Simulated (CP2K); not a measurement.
Consider fluoride dihydrate at its PBE geometry (Å).

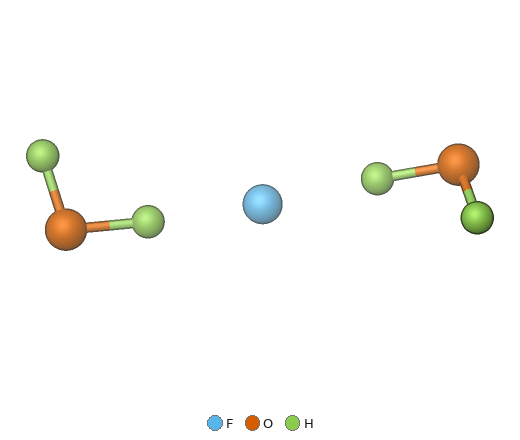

The molecule (fluorine blue, oxygen orange, hydrogen green).

```xyz
7

F    -0.0418    0.2972    0.0034
O    -1.1130   -0.0607   -2.2234
O     1.1158    0.1191    2.2264
H    -1.9293   -0.5045   -1.9494
H    -0.6395    0.0982   -1.3141
H     0.6084    0.1981    1.3276
H     1.9994   -0.1473    1.9295
```

Method: CP2K XAS_TDP, all-electron GAPW, PBEh(45%), aug-cc-pVDZ, TDA, no relativity.

**Question.** Where do the F K-edge lines lie, and how strong are they?

Leading lines: F1 681.98 eV. The leading line of an atom is its first one with 35 % of the strongest within 2.5 eV of its lowest line over the strength cut. 

The first six lines of each atom computed with a strength over 0.0015:

```csv
atom,energy (eV),states,"strength, one atom"
F1 (takes 2 H bonds),680.08,1,0.0021
,681.98,1,0.0068
,682.42,1,0.0059
,682.97,1,0.0021
,683.79,1,0.0092
,684.67,1,0.0042
```

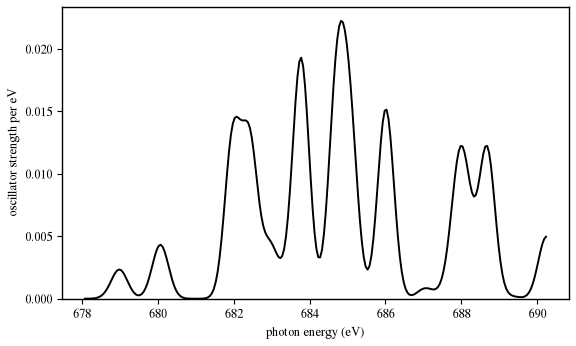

All atoms added, broadened by 0.5 eV.

Lines are vertical, at one geometry, with no vibrational structure. Without a correction of the core level, line positions, and the gaps between valence and Rydberg lines, follow the share of exact exchange. These values hold no scalar relativity, about 0.7 eV for F 1s. Rydberg lines, and the discretised continuum above threshold, depend on the basis and the box. This is one low-energy arrangement of the cluster, relaxed without a dispersion correction; others exist. The ion (charge -1) is isolated, with no counter-ion or solvent. In an isolated anion many lines lie above the ionisation threshold and are held only by the finite basis.

Measured cost: 32 s on 2 threads of Arm Neoverse V2, shared host (CP2K, core-level spectrum, PBEh(45%), all-electron, FH4O2, 7 atoms, charge -1, basis aug-cc-pVDZ).

[Banner, clock and machine lines of the logs are left out without a mark of their own.]

[Logs are printed without paths, hosts, clocks, repeated set-up lines and the standing remarks that a program may print on its own settings, such as how far it seeks lower states.]

[Hosts, paths, dates, database ids (printed as entryN), source tags and the programs' standing remarks are cut or masked in the printed files.]
